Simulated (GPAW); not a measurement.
# Collinear magnetic orders of 1 ML Fe on Re(0001), fcc site, 3 substrate layers with GPAW

A self-consistent run ends on one state, which hangs on the start. Several orders of 1 ML Fe on Re(0001), fcc site, 3 substrate layers are started in GPAW and their energies compared.

Method: PBE; plane waves with GPAW's PAW setups, scalar-relativistic, in GPAW 26.7.0.

### Step 1. The starting structure

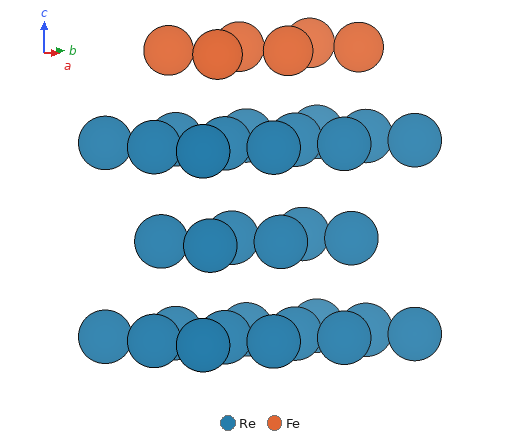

The cell as given, from the side, with the c axis up (rhenium blue, iron orange). 2×3×1 cells are drawn. Some periodic images of atoms are drawn too.

The cell holds 4 atoms: 3 Re and 1 Fe. Its edges and angles: a = 2.761 Å, b = 2.761 Å, c = 20.563 Å, α = 90.0°, β = 90.0°, γ = 120.0°. pseudomorphic film on the substrate's lattice, hard-sphere layer spacings, unrelaxed, 14 A of vacuum. Vacuum lies along c.

### Step 2. Run 1 (ferro +)

Parallel moments need no larger cell; this start tests for a ferromagnetic state only.

Input file order1.py:

```python
import json
import numpy as np
from ase import Atoms
from ase.parallel import paropen, parprint
from gpaw import GPAW

atoms = Atoms(['Re', 'Re', 'Re', 'Fe'],
    cell=[[2.7608, 0.0, 0.0],
         [-1.3804, 2.390923, 0.0],
         [0.0, 0.0, 20.563204]],
    scaled_positions=[[0.0, 0.0, 0.340414],
         [0.666667, 0.333333, 0.448816],
         [0.0, 0.0, 0.557219],
         [0.333333, 0.666667, 0.659586]],
    pbc=True,
    magmoms=[0.0, 0.0, 0.0, 2.8])
atoms.calc = GPAW(mode={'name': 'pw', 'ecut': 500},
    xc='PBE',
    kpts={'size': (14, 14, 1), 'gamma': True},
    occupations={'name': 'fermi-dirac', 'width': 0.05},
    convergence={'density': 1e-05, 'energy': 1e-05},
    maxiter=250,
    symmetry={'tolerance': 1e-4},
    txt='order1.txt')
e = atoms.get_potential_energy(force_consistent=True)
res = {'free_energy': e, 'energy_sigma0': atoms.get_potential_energy(), 'fermi_energy': atoms.calc.get_fermi_level()}
res['moments'] = atoms.get_magnetic_moments().tolist()
res['total'] = atoms.get_magnetic_moment()
parprint('site moments (muB):', np.round(res['moments'], 3))
parprint(f"total moment: {res['total']:.3f} muB")
parprint(f'free energy: {e:.6f} eV')
atoms.calc.write('order1.gpw')
with paropen('results.json', 'w') as f:
    json.dump(res, f)
```

The run is started by

```sh
$ OMP_NUM_THREADS=1 mpirun -n 4 gpaw python order1.py > order1.log
```

Numbers of over 12 decimals in the logs are rounded to 6 here.

The program printed:

```text
site moments (muB): [-0.085 -0.012 -0.151  2.542]
total moment: 2.315 muB
free energy: -41.402658 eV

--- order1.txt ---
Input parameters:
  mode=PW(ecut=500),
  convergence={'density': 1e-05, 'energy': 1e-05},
  kpts=MonkhorstPack(size=(14, 14, 1), gamma=True),
  maxiter=250,
  occupations=Occupations(name='fermi-dirac', width=0.05),
  symmetry=Symmetry(tolerance=0.0001),
  xc=XC(name='PBE')

Diagonalizing LCAO Hamiltonian
Converting LCAO to pw mode

        Fe

       Re

           Re

       Re

Atoms  # Å, Bohr magnetons
|   | symbol |         x |        y |         z |    initial magnetic moments |
|---|--------|-----------|----------|-----------|-----------------------------|
| 0 |     Re |  0.000000 | 0.000000 |  7.000003 | ( 0.0000,  0.0000,  0.0000) |
| 1 |     Re |  1.380401 | 0.796974 |  9.229095 | ( 0.0000,  0.0000,  0.0000) |
| 2 |     Re |  0.000000 | 0.000000 | 11.458208 | ( 0.0000,  0.0000,  0.0000) |
| 3 |     Fe | -0.000001 | 1.593949 | 13.563201 | ( 0.0000,  0.0000,  2.8000) |

Unit cell  # Å
| periodic |         x |        y |         z |   lengths |     angles |
|----------|-----------|----------|-----------|-----------|------------|
|      yes |  2.760800 | 0.000000 |  0.000000 |  2.760800 |  90.000000 |
|      yes | -1.380400 | 2.390923 |  0.000000 |  2.760800 |  90.000000 |
|      yes |  0.000000 | 0.000000 | 20.563204 | 20.563204 | 119.999999 |

Number of symmetries: 6

BZ-sampling:
  Number of BZ points: 196
  Number of IBZ points: 24

  Monkhorst-Pack size: [14, 14, 1]
  Monkhorst-Pack shift: [0.035714, 0.035714, 0.0]

K-points  # in reciprocal-cell coordinates
|     |                                coordinates |     weight |
|-----|--------------------------------------------|------------|
|   0 | (  0.00000000,   0.00000000,   0.00000000) | 0.00510204 |
|   1 | (  0.07142857,   0.00000000,   0.00000000) | 0.03061224 |
|   2 | (  0.14285714,  -0.07142857,   0.00000000) | 0.03061224 |
|   3 | (  0.14285714,   0.00000000,   0.00000000) | 0.03061224 |
|   4 | (  0.21428571,  -0.07142857,   0.00000000) | 0.06122449 |
|   5 | (  0.21428571,   0.00000000,   0.00000000) | 0.03061224 |
|   6 | (  0.28571429,  -0.14285714,   0.00000000) | 0.03061224 |
|   7 | (  0.28571429,  -0.07142857,   0.00000000) | 0.06122449 |
|   8 | (  0.28571429,   0.00000000,   0.00000000) | 0.03061224 |
|   9 | (  0.35714286,  -0.14285714,   0.00000000) | 0.06122449 |
| ... |                                            |            |
|  23 | (  0.50000000,   0.50000000,   0.00000000) | 0.01530612 |

Plane wave coefficients: 3505
Cutoff: 500.0 eV

Spin-components: 2 (collinear spins)
Bands:           34
Projectors:      24
Spin-degeneracy: 1
Datatype:        complex128

Parallelization:
  kpt:    4
  domain: 1
  band:   1

Density:
  Valence electrons: 47.0
  Components: 2
  Grid points: [ 15  15 108]
  Charge: 0.0  # |e|

Potential:
  Grid points: [ 15  15 108]

species:
  Re:
    name:    Rhenium
    Z:       75.0
    valence: 13
    core:    62
    charge:  0.0  # [|e|]
    compensation charges:
      type: gauss
      rc: 0.42  # [Å]
      lmax: 2
    cutoffs:
      filter: 2.40  # [Å]
      core: 2.76  # [Å]
    projectors
    | kind |    occ | energy [eV] | rcut [Å] |
    |------|--------|-------------|----------|
    |   6s |  2.000 |      -5.924 |    1.376 |
    |   5p |  6.000 |     -47.045 |    1.376 |
    |   6p |  0.000 |      -1.325 |    1.376 |
    |   5d |  5.000 |      -5.383 |    1.307 |
    |    s |        |      21.287 |    1.376 |
    |    d |        |      21.828 |    1.307 |

    Using partial waves for Re as LCAO basis

  Fe:
    name:    Iron
    Z:       26.0
    valence: 8
    core:    18
    charge:  0.0  # [|e|]
    compensation charges:
      type: gauss
      rc: 0.33  # [Å]
      lmax: 2
    cutoffs:
      filter: 2.06  # [Å]
      core: 2.67  # [Å]
    projectors
    | kind |    occ | energy [eV] | rcut [Å] |
    |------|--------|-------------|----------|
    |   4s |  2.000 |      -5.291 |    1.164 |
    |   4p |  0.000 |      -1.326 |    1.058 |
    |   3d |  6.000 |      -7.505 |    1.058 |
    |    s |        |      21.920 |    1.164 |
    |    p |        |      25.885 |    1.058 |
    |    d |        |      19.706 |    1.058 |

    Using partial waves for Fe as LCAO basis

Reference energy: -1395682.121147  # eV

eigensolver:
  PPCG
  Converge bands: occupied
  niter=2

density mixing:
  MSR1-Mixer
  Pratt-step length: 0.05
  Maximum mixing coefficient: 0.75
  Old densities: 10
  SVD Regularization: 0.005
  Good broyden scale: 1.0
  Trust region scale: 1.0
  Backstep threshold: 4.0
  History deletion threshold: 6.0
  Fourier metric: weight=20.0, sigma=0.015

occupation numbers:
  Fermi-Dirac:
    width: 0.0500  # eV

poisson solver:
  ecut: 4000.0  # eV

xc functional:
  name: PBE with 2 nearest neighbor stencil

convergence criteria:
- Maximum integral of absolute [dens]ity change: 1e-05 electrons / valence electron
- Maximum [total energy] change in last 3 cyles: 1e-05 eV / valence electron
- Maximum integral of absolute [eigenst]ate change: 4e-08 eV^2 / valence electron
maximum number of iterations: 250

SCF iterations
|iter     |      energy | eigst |  dens |  magmom |
|---------|-------------|-------|-------|---------|
|iter:   1|       0s |  -43.377503 | +0.35 |       |  +2.8030|
|iter:   2|       1s |  -51.468597 | -0.80 | -0.90 |  +2.7461|
|iter:   3|       2s |  -42.330818 | -1.24 | -0.68 |  +2.7606|
|iter:   4|       2s |  -41.978618 | -1.97 | -1.11 |  +2.7067|
|iter:   5|       3s |  -41.725508 | -1.98 | -1.13 |  +2.6464|
|iter:   6|       4s |  -41.550772 | -1.97 | -1.24 |  +2.5803|
|iter:   7|       4s |  -41.425240 | -2.42 | -1.33 |  +2.5525|
|iter:   8|       5s |  -41.393273 | -2.26 | -1.39 |  +2.4971|
|iter:   9|       6s |  -41.379191 | -2.02 | -1.46 |  +2.4391|
|iter:  10|       7s |  -41.325903 | -2.28 | -1.49 |  +2.3901|
|iter:  11|       7s |  -41.330317 | -2.89 | -1.75 |  +2.3572|
|iter:  12|       8s |  -41.347713 | -3.00 | -1.81 |  +2.2929|
|iter:  13|       9s |  -41.361883 | -3.21 | -1.94 |  +2.2544|
|iter:  14|       9s |  -41.367981 | -3.16 | -1.98 |  +2.2200|
|iter:  15|      10s |  -41.371737 | -3.61 | -2.40 |  +2.2128|
|iter:  16|      11s |  -41.378331 | -3.49 | -2.36 |  +2.2352|
|iter:  17|      12s |  -41.376756 | -3.43 | -2.32 |  +2.2644|
|iter:  18|      12s |  -41.377000 | -3.46 | -2.37 |  +2.2843|
|iter:  19|      13s |  -41.374211 | -3.81 | -2.33 |  +2.2846|
|iter:  20|      14s |  -41.373842 | -5.12 | -2.75 |  +2.2975|
|iter:  21|      14s |  -41.373812c| -5.72 | -3.41 |  +2.3047|
|iter:  22|      15s |  -41.373788c| -6.12 | -3.62 |  +2.3071|
|iter:  23|      16s |  -41.373808c| -6.49 | -3.82 |  +2.3104|
|iter:  24|      17s |  -41.373773c| -6.99 | -3.76 |  +2.3129|
|iter:  25|      17s |  -41.373784c| -7.36 | -3.87 |  +2.3137|
|iter:  26|      18s |  -41.373777c| -7.83c| -4.39 |  +2.3142|
|iter:  27|      19s |  -41.373778c| -7.58c| -4.70 |  +2.3145|
|iter:  28|      19s |  -41.373777c| -8.09c| -5.13c|  +2.3146|

Converged in 28 steps
Energy contributions relative to reference atoms: (reference = -1395682.121147)

Energy contributions:
  Kinetic:           4.721494
  Coulomb:          -9.986230
  Zero:              0.225835
  External:          0.000000
  Xc:              -36.305996
  Entropy:          -0.057762
  Spinorbit:         0.000000
  ----------------------------
  Free energy:     -41.402658
  Extrapolated:    -41.373777

dipole moment: (-7.935087, -17.372675, 0.053375)  # |e|*Ang

Total magnetic moment: (0.000000, 0.000000, 2.314646)

Local magnetic moments
|        x |        y |         z |
|----------|----------|-----------|
| 0.000000 | 0.000000 | -0.084793 |  # Re   0
| 0.000000 | 0.000000 | -0.012056 |  # Re   1
| 0.000000 | 0.000000 | -0.150779 |  # Re   2
| 0.000000 | 0.000000 |  2.542161 |  # Fe   3

Fermi level: 2.921
Eigenvalues  # (at kpt = [0.000, 0.000, 0.000])
| band index |      eig [eV] | occ [0-1] |      eig [eV] | occ [0-1] |
|------------|---------------|-----------|---------------|-----------|
|          0 |       -39.405 |     1.000 |       -39.456 |     1.000 |
|        ... |               |           |               |           |
|         18 |         0.954 |     1.000 |         1.341 |     1.000 |
|         19 |         1.039 |     1.000 |         1.920 |     1.000 |
|         20 |         1.299 |     1.000 |         1.920 |     1.000 |
|         21 |         1.299 |     1.000 |         2.401 |     1.000 |
|         22 |         1.742 |     1.000 |         2.847 |     0.815 |
|         23 |         1.742 |     1.000 |         2.847 |     0.815 |
|         24 |         2.152 |     1.000 |         2.887 |     0.662 |
|         25 |         2.152 |     1.000 |         3.467 |     0.000 |
|         26 |         2.509 |     1.000 |         3.929 |     0.000 |
|         27 |         3.403 |     0.000 |         3.929 |     0.000 |
|         28 |         3.892 |     0.000 |         4.051 |     0.000 |
|         29 |         3.892 |     0.000 |         4.052 |     0.000 |
|         30 |         5.297 |     0.000 |         5.274 |     0.000 |
|         31 |         5.297 |     0.000 |         5.274 |     0.000 |
|         32 |         6.072 |     0.000 |         6.068 |     0.000 |
|         33 |         6.072 |     0.000 |         6.068 |     0.000 |

No gap
No difference between direct/indirect transitions
```

Elapsed: 23 s, on 4 MPI ranks of AMD EPYC 9R45, shared host; peak memory 1 GiB; 91 s of CPU time.

Spin moment in the augmentation sphere by atom:

| atom | spin moment in the augmentation sphere (μB) |
| --- | --- |
| Re1 | -0.08 |
| Re2 | -0.01 |
| Re3 | -0.15 |
| Fe4 | 2.54 |

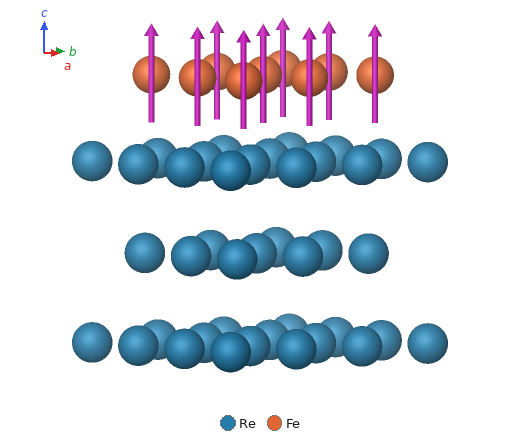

Spin moment in the augmentation sphere as arrows, the longest 2.54 μB. Up and down stand for the sign. Arrows give size and sign along the axis of quantisation, drawn up and down the page. 3×3×1 cells are drawn. Some periodic images of atoms are drawn too.

Read from the output:

```
magnetization : 2.315 μB
final state   : ferromagnetic
```

After 28 cycles the largest moment stands at 2.54 μB.

[end of part 1 of 2]

[Logs and program files are shortened in this print: banners, set-up blocks, solver, clock and traceback lines can be left out without a mark of their own.]

[Logs are printed without paths, hosts, clocks, repeated set-up lines and the standing remarks that a program may print on its own settings, such as how far it seeks lower states.]

[Hosts, paths, dates, database ids (printed as entryN), source tags and the programs' standing remarks are cut or masked in the printed files.]

[Where a cell is said to come from a database of computed structures, the database is the Materials Project.]
